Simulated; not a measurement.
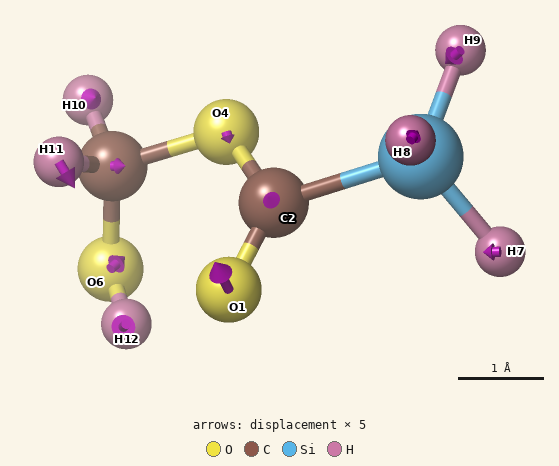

A relaxation of C2H6O3Si. The starting structure is drawn; purple arrows show the displacements, 5 times their true length. The two geometries are superimposed by the best rigid fit.

The picture is a ball-and-stick view, seen at a tilt.

The start comes from PBE-D4/def2-SVP.

These are results of RKS PBE0-D4/def2-TZVP, not measurements.

Input file:
```yaml
crystal:
  periodic: [false, false, false]
  atoms:
    - {symbol: O, position_ang: [-0.736761, -0.307757, 1.222505]}
    - {symbol: C, position_ang: [0.050928, -0.401468, 0.286994]}
    - {symbol: Si, position_ang: [1.054094, -2.024433, -0.048358]}
    - {symbol: O, position_ang: [0.291905, 0.597053, -0.585467]}
    - {symbol: C, position_ang: [-0.443488, 1.844959, -0.287364]}
    - {symbol: O, position_ang: [-1.805472, 1.689239, -0.317815]}
    - {symbol: H, position_ang: [0.054867, -3.134870, -0.188775]}
    - {symbol: H, position_ang: [1.906288, -2.260549, 1.164418]}
    - {symbol: H, position_ang: [1.909507, -1.922884, -1.276905]}
    - {symbol: H, position_ang: [-0.135820, 2.530773, -1.098387]}
    - {symbol: H, position_ang: [-0.050472, 2.196733, 0.694691]}
    - {symbol: H, position_ang: [-2.018576, 1.138104, 0.468662]}
basis:
  gaussian: {orbitals: def2-TZVP}
hamiltonian: {xc: pbe0, dispersion: d4}
relax: {f_tol: 0.005, max_steps: 150}
```

Q: Describe the change and its energy.

A: The energy falls by 0.068 eV in 7 accepted moves (8 points after the start). Largest force component: 1 eV/Å at the start, 0.0038 eV/Å at the end. The line search rejected the trial step at point 7 of the run, counted from 0. The largest move after the best rigid fit is that of O1, 0.11 Å. By element the largest moves are O 0.11 Å, H 0.10 Å, C 0.04 Å, Si 0.01 Å. Among the contacts that change: O4–C5 1.479 → 1.446 Å, O6–H12 0.984 → 0.965 Å, Si3–H7 1.500 → 1.482 Å, C5–H10 1.106 → 1.088 Å.

Run time: a run of the PBE0-D4/def2-TZVP relaxation behind this (12 atoms in its input) took 45 s of wall time on 4 threads of Arm Neoverse V1. Command: `dft run in.yaml --threads 4 --pin off --events-out ev --progress --plain --max-ram 10444MiB`. The host was shared, so the time is rough. The program was a development build.
